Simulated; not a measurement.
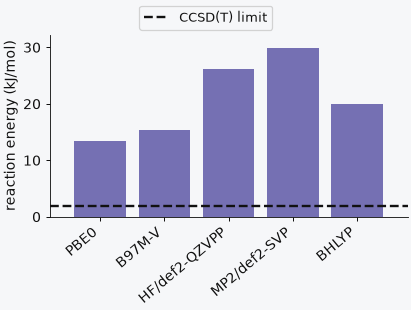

Electronic reaction energy of CH₃FOSe (OC(F)[SeH]) + H₂S (S) → CH₃FSSe (FC(S)[SeH]) + H₂O (O) (SMILES in brackets) at several levels (functionals in def2-TZVPP unless a basis is named), isolated molecules at PBE0-D4 triple-zeta geometries, minima by their frequencies, no zero-point or thermal terms. The line is frozen-core CCSD(T) at the basis limit (MP2 extrapolated from triple and quadruple zeta, plus CCSD(T) less MP2 in a smaller set). No dispersion term is added to PBE0 and BHLYP. The distance of MP2/def2-SVP to the limit includes basis error. The limit lies 9.0 kJ/mol from CCSD(T)/def2-TZVPP, so the line itself is uncertain by a part of that.

What do zero-point energy and temperature add?

Zero-point change 1.3 kJ/mol; at 298.15 K and 1 bar the CCSD(T) limit plus thermal terms gives an enthalpy of reaction of 4.8 and a free energy of 4.8 kJ/mol (harmonic PBE0-D4 modes, ideal gas).

Give the values.

| level | kJ/mol | less CCSD(T) limit |
| --- | --- | --- |
| PBE0 | 13.5 | 11.6 |
| B97M-V | 15.4 | 13.5 |
| HF/def2-QZVPP | 26.2 | 24.3 |
| MP2/def2-SVP | 29.9 | 27.9 |
| BHLYP | 20.0 | 18.0 |
| CCSD(T) limit | 1.9 | 0.0 |

Caveats: no scalar relativity up to krypton; outer-core shells are correlated without core-valence functions, which makes the correlated values less sure.
